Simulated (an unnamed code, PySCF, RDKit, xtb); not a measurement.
**Isomers of NbCl3F2, a sample narrowed down**

A sample of isomers of NbCl3F2 is drawn. Aim: find which of them has the lowest free energy at 298.15 K, then its properties. The sample is small against all isomers, and the most stable one of this formula need not be in it. One structure proposed beforehand is put among the starts (marked given), to see whether the search confirms or beats it.

Plan: many cheap relaxations first (GFN2-xTB), then density-functional screening, relaxation at PBE0-D4/def2-SVP, vibrations (at GFN2-xTB) and a final energy. The numbers are computed, not measured.

1 further run of the same task is left out (set aside as unsound or not needed).

## 1. Possible bonding patterns

Isomers were drawn by moving bonds and hydrogen atoms under normal valences; this is a sample, not all of them. O–O, O–halogen and N–halogen bonds and N–N–N chains are not drawn. That gives 1 candidate.

```
label                        SMILES     spin
 c988  [F][Nb]([F])([Cl])([Cl])[Cl]  singlet
```

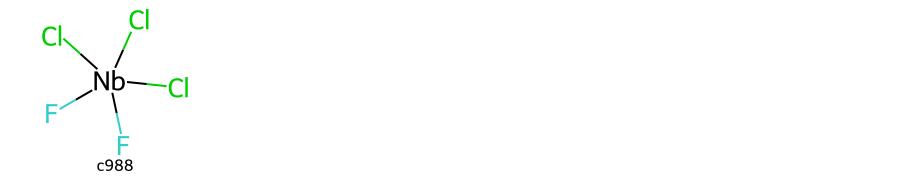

Structural formulas of the candidates.

Candidates are built by distance geometry, with a force field where one applies, in up to four conformers (letters a to d). 6 more come from a given structure, shaken or with two atoms exchanged.

## 2. Cheap relaxation of all starts

All 8 starts are relaxed the same way. One of them, c457 (given structure with two atoms exchanged), in full:

Input file start.xyz:

```xyz
6
c457
Cl    -0.021900    -2.546900    -0.963200
Cl     1.734000    -0.514600     1.377300
Cl    -0.343400     1.845500     1.815200
F     -2.077500     0.632800    -0.220300
F      0.805600     0.943900    -2.157100
Nb    -0.054800    -0.424700     0.102000
```

The run is started by

```bash
$ xtb start.xyz --gfn 2 --opt
```

Standard output, cut to the lines that bear on the results:

```text
* xtb version 6.7.1
[...]
          :  # basis functions                  48          :
[...]
          :  # electrons                        40          :
[...]
          :  Hamiltonian                  GFN2-xTB          :
[...]
          :  net charge                          0          :
          :  unpaired electrons                  0          :
[...]
   *** convergence criteria satisfied after 202 iterations ***
[...]
   *** GEOMETRY OPTIMIZATION CONVERGED AFTER 29 ITERATIONS ***
[...]
   *** convergence criteria satisfied after 3 iterations ***
[...]
         ::                     SUMMARY                     ::
         :::::::::::::::::::::::::::::::::::::::::::::::::::::
         :: total energy             -25.228365012919 Eh    ::
         :: gradient norm              0.000241321786 Eh/a0 ::
         :: HOMO-LUMO gap              2.967970253955 eV    ::
         ::.................................................::
         :: SCC energy               -25.254374617831 Eh    ::
         :: -> isotropic ES            0.050214320125 Eh    ::
         :: -> anisotropic ES         -0.000837642467 Eh    ::
         :: -> anisotropic XC         -0.000868935062 Eh    ::
         :: -> dispersion             -0.006106034049 Eh    ::
         :: repulsion energy           0.026009604912 Eh    ::
         :: add. restraining           0.000000000000 Eh    ::
         :: total charge              -0.000000000000 e     ::
         :::::::::::::::::::::::::::::::::::::::::::::::::::::
[...]
        20        2.0000           -0.4738131             -12.8931 (HOMO)
        21                         -0.3647422              -9.9251 (LUMO)
[...]
     #   Z          covCN         q      C6AA      α(0)
     1  17          0.774     0.035    97.990    15.142
     2  17          0.780    -0.067   101.081    15.380
     3  17          0.774     0.035    97.989    15.142
     4   9          0.671    -0.247    11.748     4.046
     5   9          0.671    -0.217    11.436     3.992
     6  41          3.644     0.460   171.377    20.370
[...]
     #   Z sym  total        # sym  WBO       # sym  WBO       # sym  WBO
 ---------------------------------------------------------------------------
     1  17      1.759 --     6      1.462     3      0.109
     2  17      1.624 --     6      1.350
     3  17      1.759 --     6      1.462     1      0.109
     4   9      1.309 --     6      1.081
     5   9      1.354 --     6      1.124
     6  41      6.479 --     3      1.462     1      1.462     2      1.350
                             5      1.124     4      1.081
 ---------------------------------------------------------------------------
[...]
molecular dipole:
                 x           y           z       tot (Debye)
 q only:        0.126      -0.608       1.016
   full:        0.219      -0.574       0.963       2.904
molecular quadrupole (traceless):
[...]
          | TOTAL ENERGY              -25.228365012919 Eh   |
          | GRADIENT NORM               0.000241321786 Eh/α |
          | HOMO-LUMO GAP               2.967970253955 eV   |
           -------------------------------------------------
[...]
```

## 3. The minima found

7 of the 8 relaxations converged; 4 ended on a minimum already found. 3 distinct structures remain:

```
label    start                  SMILES after     spin  energy (kcal/mol)
 c588  altered  [F][Nb]([F])([Cl])([Cl])[Cl]  singlet                0.0
 c457  altered  [F][Nb]([F])([Cl])([Cl])[Cl]  singlet                9.7
 c172  altered  [F][Nb]([F])([Cl])([Cl])[Cl]  triplet               51.8
```

GFN2-xTB has no spin polarisation, so it can't rank spin states and is rough for open shells.

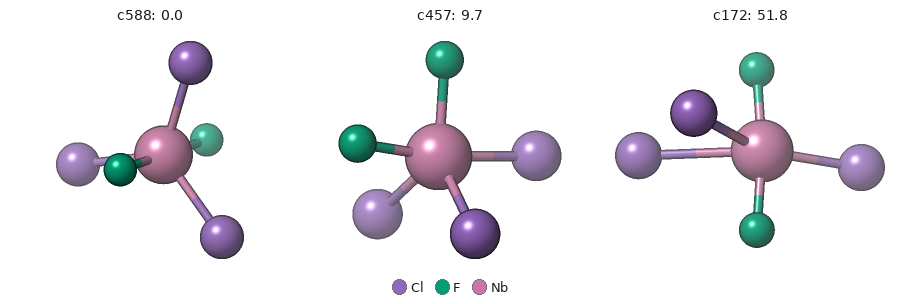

The 3 lowest minima that did not fall apart, with their GFN2-xTB energies in kcal/mol.

## 4. Second filter: single points

A choice of the minima (the low ones first, few conformers of a pattern, up to a cap) and the lowest that fell apart get a single point at r2SCAN-D4/def2-SVP on the tight-binding geometry, and one at HF/STO-3G for comparison. The first, c588:

Input file input.yaml:

```yaml
crystal:
  periodic: [false, false, false]
  atoms:
    - symbol: Cl
      position_ang: [0.016468, -2.300042, -0.158910]
    - symbol: Cl
      position_ang: [1.003219, 1.100035, -1.804662]
    - symbol: Cl
      position_ang: [-0.750974, 1.055661, 1.683000]
    - symbol: F
      position_ang: [-1.519193, 0.027579, -0.901728]
    - symbol: F
      position_ang: [1.698308, -0.123770, 0.714604]
    - symbol: Nb
      position_ang: [0.089528, -0.048109, -0.093549]
basis:
  gaussian:
    orbitals: def2-SVP
output: {orbitals: {seedname: orbitals}}
hamiltonian:
  xc: {name: r2SCAN}
  dispersion: d4
scf:
  lower_state_search: off
```

The run is started by

```bash
$ dft run input.yaml --threads 2 --pin off --max-ram 5220MiB --events-out events.jsonl --progress --plain --runs-dir runs
```

Standard output, cut to the lines that bear on the results:

```text
Warning: RAYON_NUM_THREADS=2 ignored (pool sized by the plan → 2); use --threads N
Functional definition: r2SCAN
  name "r2SCAN"
[...]
1158 factors; their error is unknown
[...]
mean field -44540.88381222 eV, -1636.8472892035 hartree, gradient 2.4e-6 eV, S^2 0.000000; 0 other end points of the search recorded, 0 dependent functions left out
reference -44540.88383920 eV, -1636.8472901953 hartree; 41, 41 occupied and 72, 72 virtual orbitals, 1158 factors
Total energy: -44540.93604371 eV, -1636.8492086756 hartree
Checks for a lower state left out: stability, starts, cluster_reference, orbital_swaps, neighbouring_geometries, increment
```

It took 3.3 s on 2 threads of Arm Neoverse V2, shared host; peak memory 0.15 GiB.

Relative energies in kcal/mol, each column from its lowest structure that stays in one piece:

```
label                        SMILES     spin  GFN2-xTB  HF/STO-3G  r2SCAN-D4/def2-SVP
 c588  [F][Nb]([F])([Cl])([Cl])[Cl]  singlet       0.0        0.0                 0.0
 c457  [F][Nb]([F])([Cl])([Cl])[Cl]  singlet       9.7        8.7                 1.9
 c172  [F][Nb]([F])([Cl])([Cl])[Cl]  triplet      51.8       71.6                75.8
```

## 5. Third filter: density-functional geometries

3 candidates are relaxed at PBE0-D4/def2-SVP (chosen among the lowest in one piece, with other spins of them). The first, c588:

Input file input.yaml:

```yaml
basis:
  gaussian:
    orbitals: def2-SVP
crystal:
  periodic: [false, false, false]
  atoms:
    - {symbol: Cl, position_ang: [0.016468, -2.300042, -0.158910]}
    - {symbol: Cl, position_ang: [1.003219, 1.100035, -1.804662]}
    - {symbol: Cl, position_ang: [-0.750974, 1.055661, 1.683000]}
    - {symbol: F, position_ang: [-1.519193, 0.027579, -0.901728]}
    - {symbol: F, position_ang: [1.698308, -0.123770, 0.714604]}
    - {symbol: Nb, position_ang: [0.089528, -0.048109, -0.093549]}
hamiltonian:
  xc: {name: PBE0}
  dispersion: d4
scf:
  lower_state_search: off
relax:
  f_tol: 0.006
```

The run is started by

```bash
$ dft run input.yaml --threads 2 --pin off --max-ram 5220MiB --events-out events.jsonl --progress --plain --runs-dir runs
```

Standard output, cut to the lines that bear on the results:

```text
Warning: RAYON_NUM_THREADS=2 ignored (pool sized by the plan → 2); use --threads N
[...]
Functional definition: PBE0
  name "PBE0"
[...]
1142 factors; integrals over basis functions are off by at most 2.3e-4 eV
[...]
mean field -44526.22822278 eV, -1636.3087062256 hartree, gradient 4.1e-6 eV, S^2 0.000000; 0 other end points of the search recorded, 0 dependent functions left out
[...]
reference -44526.22827856 eV, -1636.3087082754 hartree; 41, 41 occupied and 72, 72 virtual orbitals, 1142 factors
relax step   1: F+E_penalty+E_count = -44526.41764476 eV  Δ(F+E_penalty+E_count) = +0.000e0 eV  max|allowed force component| = 2.111e0 eV/Å  Δτ_max = 0.0000 Å  (16 SCF iters, accepted)
[...]
relax step   5: F+E_penalty+E_count = -44526.56540337 eV  Δ(F+E_penalty+E_count) = +4.273e-4 eV  max|allowed force component| = 4.226e-2 eV/Å  Δτ_max = 0.0240 Å  (21 SCF iters, rejected (line search))
relax step   6: F+E_penalty+E_count = -44526.56583069 eV  Δ(F+E_penalty+E_count) = +0.000e0 eV  max|allowed force component| = 8.669e-4 eV/Å  Δτ_max = 0.0000 Å  (15 SCF iters, accepted)
Total energy: -44526.56588698 eV, -1636.3211151562 hartree
Atom 0 at     0.016049    -2.314187    -0.159311 Å, force    -0.000224    -0.000690    -0.000127 eV/Å
Atom 1 at     1.008811     1.107314    -1.815398 Å, force     0.000639     0.000324    -0.000281 eV/Å
Atom 2 at    -0.756190     1.062669     1.694109 Å, force    -0.000408     0.000348     0.000415 eV/Å
Atom 3 at    -1.574522     0.030169    -0.929612 Å, force    -0.000867    -0.000217    -0.000062 eV/Å
Atom 4 at     1.753649    -0.126502     0.742507 Å, force     0.000848     0.000146     0.000069 eV/Å
Atom 5 at     0.089559    -0.048110    -0.093540 Å, force     0.000013     0.000088    -0.000013 eV/Å
Dipole moment:    -0.000003     0.000034     0.000011 e Å
Checks for a lower state left out: stability, starts, cluster_reference, orbital_swaps, neighbouring_geometries, increment
```

Wall time 15 s (2 threads of Arm Neoverse V2, shared host); peak memory 0.24 GiB.

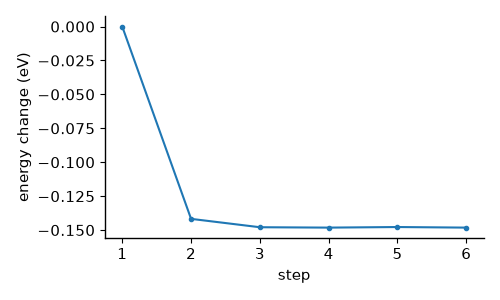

Energy along the run, all evaluated steps.

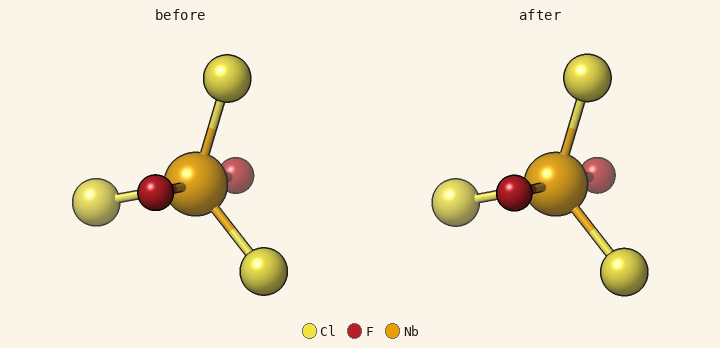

Before and after, at one scale.

After the run. Bond lengths: Cl1–Nb6 2.268 Å, Cl2–Nb6 2.268 Å, Cl3–Nb6 2.268 Å, F4–Nb6 1.864 Å, F5–Nb6 1.864 Å. Angles: Cl1–Nb6–Cl2 120.0°, Cl1–Nb6–Cl3 120.0°, Cl1–Nb6–F4 90.0°, Cl1–Nb6–F5 90.0°, Cl2–Nb6–Cl3 120.0°, Cl2–Nb6–F4 90.0°, Cl2–Nb6–F5 90.0°, Cl3–Nb6–F4 90.0°, Cl3–Nb6–F5 90.0°, F4–Nb6–F5 180.0°.

## 6. Ranking at PBE0-D4/def2-SVP

```
label     spin  r2SCAN-D4/def2-SVP (kcal/mol)  PBE0-D4/def2-SVP, relaxed (kcal/mol)     time
 c588  singlet                            0.0                                   0.0     15 s
 c457  singlet                            1.9                                   0.8     18 s
 c172  triplet                           75.8                                  56.0  2.3 min
```

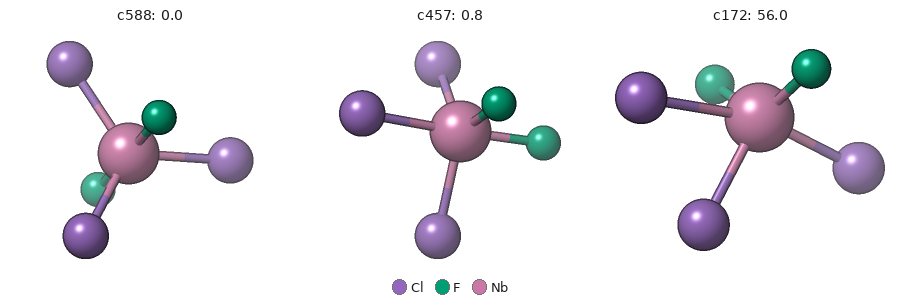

The relaxed structures, with energies at PBE0-D4/def2-SVP in kcal/mol.

## 7. Are they minima? Harmonic frequencies

The lowest few in one piece go on as finalists. In this search the thermal terms come from GFN2-xTB at its own nearest minimum. The first, c588:

Input file start.xyz:

```xyz
6
c588
Cl     0.016049    -2.314187    -0.159311
Cl     1.008811     1.107314    -1.815398
Cl    -0.756190     1.062669     1.694109
F     -1.574522     0.030169    -0.929612
F      1.753649    -0.126502     0.742507
Nb     0.089559    -0.048110    -0.093540
```

The run is started by

```bash
$ xtb start.xyz --gfn 2 --ohess tight
```

Standard output, cut to the lines that bear on the results:

```text
* xtb version 6.7.1
[...]
          :  # basis functions                  48          :
[...]
          :  # electrons                        40          :
[...]
          :  Hamiltonian                  GFN2-xTB          :
[...]
          :  net charge                          0          :
          :  unpaired electrons                  0          :
[...]
   *** convergence criteria satisfied after 38 iterations ***
[...]
   *** GEOMETRY OPTIMIZATION CONVERGED AFTER 6 ITERATIONS ***
[...]
   *** convergence criteria satisfied after 3 iterations ***
[...]
         ::                     SUMMARY                     ::
         :::::::::::::::::::::::::::::::::::::::::::::::::::::
         :: total energy             -25.243779780474 Eh    ::
         :: gradient norm              0.000496798123 Eh/a0 ::
         :: HOMO-LUMO gap              3.382341818816 eV    ::
         ::.................................................::
         :: SCC energy               -25.270707402250 Eh    ::
         :: -> isotropic ES            0.048161210547 Eh    ::
         :: -> anisotropic ES         -0.000987361187 Eh    ::
         :: -> anisotropic XC          0.000037049104 Eh    ::
         :: -> dispersion             -0.005998315188 Eh    ::
         :: repulsion energy           0.026927621776 Eh    ::
         :: add. restraining           0.000000000000 Eh    ::
         :: total charge               0.000000000000 e     ::
         :::::::::::::::::::::::::::::::::::::::::::::::::::::
[...]
        20        2.0000           -0.4740436             -12.8994 (HOMO)
        21                         -0.3497445              -9.5170 (LUMO)
[...]
     #   Z          covCN         q      C6AA      α(0)
     1  17          0.768     0.020    98.443    15.177
     2  17          0.768     0.020    98.443    15.177
     3  17          0.768     0.020    98.443    15.177
     4   9          0.672    -0.260    11.891     4.071
     5   9          0.672    -0.260    11.891     4.071
     6  41          3.643     0.461   171.368    20.371
[...]
          | TOTAL ENERGY              -25.243779780494 Eh   |
          | TOTAL ENTHALPY            -25.227046599264 Eh   |
          | TOTAL FREE ENERGY         -25.271256160507 Eh   |
          | GRADIENT NORM               0.000496732943 Eh/α |
[...]
```

## 8. Zero-point energy and free-energy terms

As xtb prints them, at 298.15 K, with its own treatment of low modes:

```
label                        SMILES     spin  lowest mode (cm⁻¹)  zero-point (kcal/mol)  G − E (kcal/mol)
 c588  [F][Nb]([F])([Cl])([Cl])[Cl]  singlet                  81                    4.2             -17.2
 c457  [F][Nb]([F])([Cl])([Cl])[Cl]  singlet                  70                    4.1             -18.6
 c172  [F][Nb]([F])([Cl])([Cl])[Cl]  triplet                  32                    3.9             -18.7
```

## 9. Energies at the top level

Single points at CCSD(T)/def2-SVP + MP2/def2-TZVPP - MP2/def2-SVP on the refined geometries decide the order.

c588, CCSD(T)/def2-SVP:

Input file input.yaml:

```yaml
crystal:
  periodic: [false, false, false]
  atoms:
    - symbol: Cl
      position_ang: [0.016049, -2.314187, -0.159311]
    - symbol: Cl
      position_ang: [1.008811, 1.107314, -1.815398]
    - symbol: Cl
      position_ang: [-0.756190, 1.062669, 1.694109]
    - symbol: F
      position_ang: [-1.574522, 0.030169, -0.929612]
    - symbol: F
      position_ang: [1.753649, -0.126502, 0.742507]
    - symbol: Nb
      position_ang: [0.089559, -0.048110, -0.093540]
basis:
  gaussian:
    orbitals: def2-SVP
correlation:
  method: ccsd_t
  frozen_orbitals: {F: 1, Cl: 5, Nb: 0}
```

The run is started by

```bash
$ dft run input.yaml --threads 2 --pin off --max-ram 5220MiB --events-out events.jsonl --progress --plain --runs-dir runs
```

Standard output, cut to the lines that bear on the results:

```text
Warning: RAYON_NUM_THREADS=2 ignored (pool sized by the plan → 2); use --threads N
Functional definition: HF
  name "HF"
[...]
1053 factors; integrals over basis functions are off by at most 8.3e-4 eV
[...]
mean field -44447.11552866 eV, -1633.4013683413 hartree, gradient 1.7e-6 eV, S^2 0.000000; 0 other end points of the search recorded, 0 dependent functions left out
17 core orbitals not correlated: weight in the atoms' cores, before any rotation towards them, 1.000 or more for the frozen orbitals, at most 0.000 for the correlated occupied ones
reference -44447.11552866 eV, -1633.4013683413 hartree; 24, 24 occupied and 72, 72 virtual orbitals, 1053 factors
second order -30.22545510 eV of doubles, -0.00000000 eV of singles
cycle   1  -29.08571884 eV  change     1.1e0 eV  update   2.5e-1
[...]
cycle  12  -30.35399556 eV  change    2.1e-5 eV  update   1.1e-5
perturbative correction -1.14722159 eV, -0.0421596159 hartree
Total energy: -44478.61674581 eV, -1634.5590167191 hartree
```

Wall time 28 s (2 threads of Arm Neoverse V2, shared host); peak memory 0.58 GiB.

## 10. c588 at MP2/def2-TZVPP

Input file input.yaml:

```yaml
crystal:
  periodic: [false, false, false]
  atoms:
    - {symbol: Cl, position_ang: [0.016049, -2.314187, -0.159311]}
    - {symbol: Cl, position_ang: [1.008811, 1.107314, -1.815398]}
    - {symbol: Cl, position_ang: [-0.756190, 1.062669, 1.694109]}
    - {symbol: F, position_ang: [-1.574522, 0.030169, -0.929612]}
    - {symbol: F, position_ang: [1.753649, -0.126502, 0.742507]}
    - {symbol: Nb, position_ang: [0.089559, -0.048110, -0.093540]}
basis:
  gaussian:
    orbitals: def2-TZVPP
correlation:
  method: mp2
  frozen_orbitals: {F: 1, Cl: 5, Nb: 0}
```

The run is started by

```bash
$ dft run input.yaml --threads 2 --pin off --max-ram 5220MiB --events-out events.jsonl --progress --plain --runs-dir runs
```

Standard output:

```text
Warning: RAYON_NUM_THREADS=2 ignored (pool sized by the plan → 2); use --threads N
[... 2 set-up lines as earlier in the session ...]
  exchange = exact_x
  correlation = 0
1550 factors; integrals over basis functions are off by at most 6.0e-4 eV
mean field evaluation 1: about -44459.7567 eV, gradient 6.1e1 eV
mean field evaluation 2: about -44460.0308 eV, gradient 6.2e1 eV
mean field evaluation 4: about -44467.5080 eV, gradient 4.4e0 eV
mean field evaluation 8: about -44467.5996 eV, gradient 8.8e-1 eV
mean field evaluation 16: about -44467.6035 eV, gradient 2.0e-6 eV
mean field -44467.60347974 eV, -1634.1542866562 hartree, gradient 1.9e-6 eV, S^2 0.000000; 0 other end points of the search recorded, 0 dependent functions left out
17 core orbitals not correlated: weight in the atoms' cores, before any rotation towards them, 1.000 or more for the frozen orbitals, at most 0.000 for the correlated occupied ones
reference -44467.60347974 eV, -1634.1542866562 hartree; 24, 24 occupied and 203, 203 virtual orbitals, 1550 factors
second order -41.87988910 eV of doubles, -0.00000000 eV of singles
Total energy: -44509.48336884 eV, -1635.6933441934 hartree
```

Run time: 11 s. Hardware: 2 threads of Arm Neoverse V2, shared host; peak memory 0.65 GiB.

## 11. c457 at CCSD(T)/def2-SVP

Input file input.yaml:

```yaml
crystal:
  periodic: [false, false, false]
  atoms:
    - {symbol: Cl, position_ang: [-0.540498, -2.171428, -0.136972]}
    - {symbol: Cl, position_ang: [2.128685, -0.391309, 0.683926]}
    - {symbol: Cl, position_ang: [-0.594687, 1.103758, 1.831173]}
    - {symbol: F, position_ang: [-1.663413, 0.459938, -0.836922]}
    - {symbol: F, position_ang: [0.728885, 0.904178, -1.509877]}
    - {symbol: Nb, position_ang: [-0.016972, 0.030863, -0.077428]}
basis:
  gaussian:
    orbitals: def2-SVP
correlation:
  method: ccsd_t
  frozen_orbitals: {F: 1, Cl: 5, Nb: 0}
```

The run is started by

```bash
$ dft run input.yaml --threads 2 --pin off --max-ram 5220MiB --events-out events.jsonl --progress --plain --runs-dir runs
```

Standard output, cut to the lines that bear on the results:

```text
Warning: RAYON_NUM_THREADS=2 ignored (pool sized by the plan → 2); use --threads N
[... 2 set-up lines as earlier in the session ...]
[...]
1058 factors; integrals over basis functions are off by at most 7.7e-4 eV
[...]
mean field -44447.03127813 eV, -1633.3982721912 hartree, gradient 1.5e-6 eV, S^2 0.000000; 0 other end points of the search recorded, 0 dependent functions left out
17 core orbitals not correlated: weight in the atoms' cores, before any rotation towards them, 1.000 or more for the frozen orbitals, at most 0.000 for the correlated occupied ones
reference -44447.03127813 eV, -1633.3982721912 hartree; 24, 24 occupied and 72, 72 virtual orbitals, 1058 factors
second order -30.22354885 eV of doubles, -0.00000000 eV of singles
cycle   1  -29.05555561 eV  change     1.2e0 eV  update   2.5e-1
[...]
cycle  12  -30.33725980 eV  change    5.4e-5 eV  update   2.1e-5
perturbative correction -1.15313555 eV, -0.0423769499 hartree
Total energy: -44478.52167347 eV, -1634.5555228754 hartree
```

It took 26 s on 2 threads of Arm Neoverse V2, shared host; peak memory 0.59 GiB.

[end of part 1 of 2]
